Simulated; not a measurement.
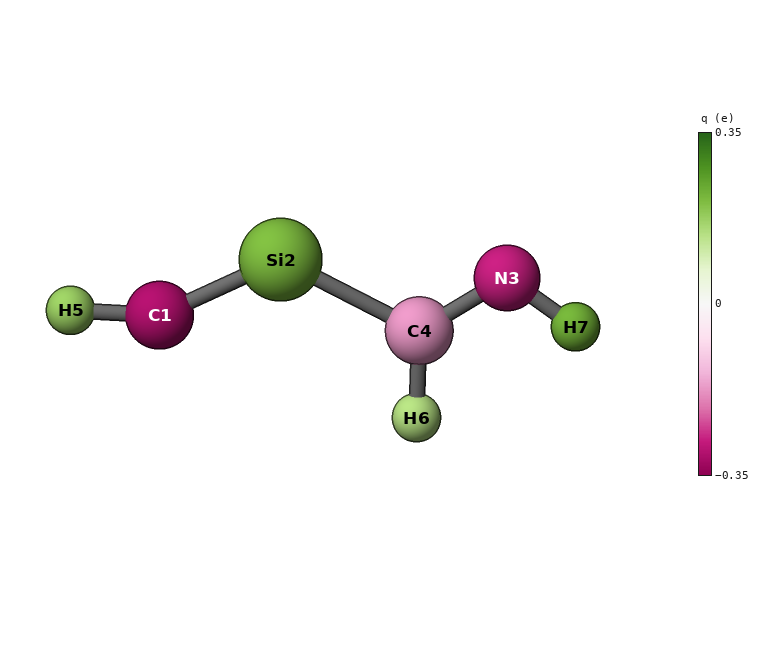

Atoms are coloured by their Mulliken charges. The computed structure is the end point of a PBE0-D4/def2-TZVP optimisation. No frequency run is at hand to confirm it as a minimum. Method: RKS PBE0-D4/def2-TZVP.

List the Mulliken charges.

```
atom  value (e)
  C1      −0.30
 Si2       0.21
  N3      −0.27
  C4      −0.17
  H5       0.17
  H6       0.14
  H7       0.22
```

Mulliken values depend strongly on the basis set and can even reverse the polarity of a bond.

Cost: a run of the PBE0-D4/def2-TZVP calculation behind this (7 atoms in its input) took 35 s on 2 threads of Intel Xeon Platinum 8175M. The host was shared with other jobs. The program was a development build.
